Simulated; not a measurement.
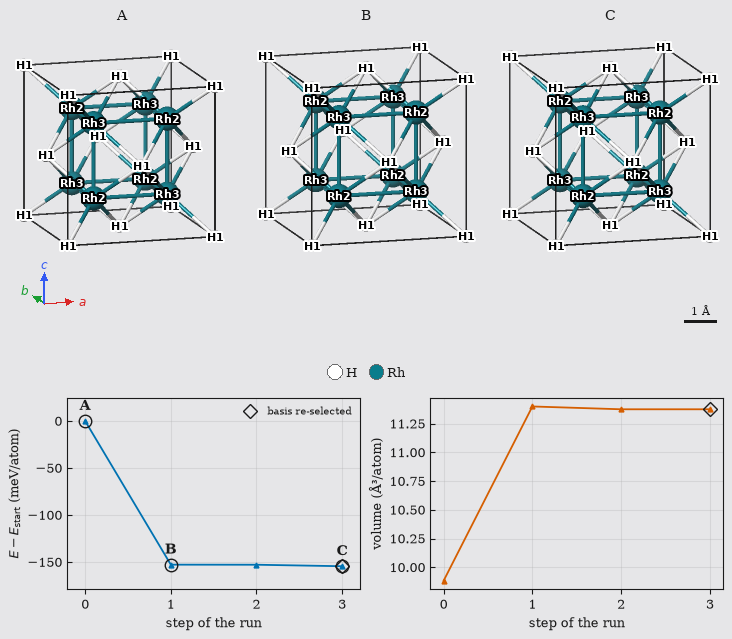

Frames of a relaxation of crystalline HRh₂ (a generated structure, set up in Fm-3m) (coarse preliminary run), marked on the history of the run. Style: ball-and-stick. Shown: the conventional cell (4 times the calculation's cell), slightly off an axis. Lengths and directions refer to the drawn axes.

The calculation used DFT PBE, scalar-relativistic, plane waves, PAW.

Input file:
```yaml
crystal:
  lattice:
    - [0.0, 2.45654303, 2.45654303]
    - [2.45654303, 0.0, 2.45654303]
    - [2.45654303, 2.45654303, 0.0]
  atoms:
    - { symbol: H, position: [0.0, 0.0, 0.0] }
    - { symbol: Rh, position: [0.25, 0.25, 0.25] }
    - { symbol: Rh, position: [0.75, 0.75, 0.75] }
basis:
  ecutwfc: 420
kpoints:
  mp_grid: { grid: [6, 6, 6] }
hamiltonian:
  xc: pbe
scf:
  occupations: { method: gaussian, width: 0.1 }
  lower_state_search: "off"
output:
  forces: true
  stress: true
  eigenvalues: true
relax:
  adjacent_minimum: "off"
  f_tol: 0.04
  max_steps: 70
  cell: { stress_tol: 0.4 }
```

Launched with:
```bash
dft run input.yaml --threads 1 --pin off --max-ram 2048MiB --backend cpu --events-out ev --progress --plain --runs-dir out
```

> What happens along the run?

The atoms keep their places relative to the cell (all moves are under 0.005 Å). Cell: a = b = c 4.913 → 5.149 Å (+4.8 %). Volume +15.1 %. Among the contacts that change: Rh2–Rh3 2.457 → 2.574 Å, H1–Rh2 2.127 → 2.230 Å. The space group stays Fm-3m (No. 225). After 2 accepted moves (3 points after the start) the energy has fallen by 154 meV per atom. All forces vanish by symmetry, so only the cell relaxes. The pressure goes from 38.11 to −0.07 GPa. The SCF was repeated once at an unchanged geometry on a basis and grid sized afresh for the cell, which shifted the energy by 1.6 meV per atom at most. Cost: 4.9 s on 1 thread of Arm Neoverse N1, with other jobs on the host, peak memory 0.34 GiB. Energy changes below include the shifts from bases selected anew. From step 0 to 1: volume +15.3 %, energy −153 meV per atom. From step 1 to 3: volume −0.2 %, energy −1.7 meV per atom.

```
step  E − E(0), meV/atom  pressure, GPa  volume, Å³/atom                      note
   0                0.00          38.11            9.883                          
   1             -152.76          -0.54           11.400                          
   2             -152.84          -0.13           11.375                          
   3             -154.43          -0.07           11.375  same geometry, new basis
```
